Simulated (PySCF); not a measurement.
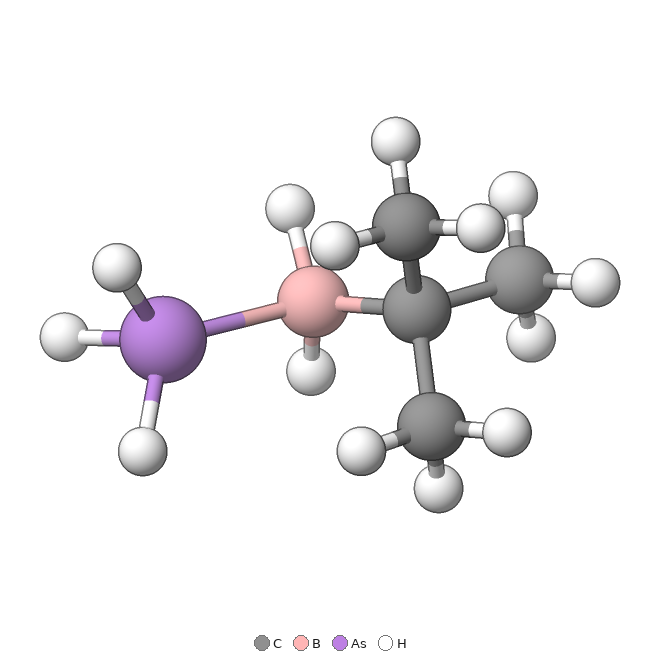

Ball-and-stick drawing of a structure.

The computed structure is the end point of a PBE0-D3(BJ)/def2-SVP optimisation. No frequency run is at hand to confirm it as a minimum.

> Give the formula.

C₄H₁₄AsB, 20 atoms: 4 carbon, 14 hydrogen, 1 arsenic and 1 boron.

> Give a SMILES string for it.

CC(C)(C)[BH2-][AsH3+]

The PBE0-D3(BJ)/def2-SVP geometry optimisation behind this (20 atoms in its input) needed 2.6 min of wall time on one thread (processor not recorded).
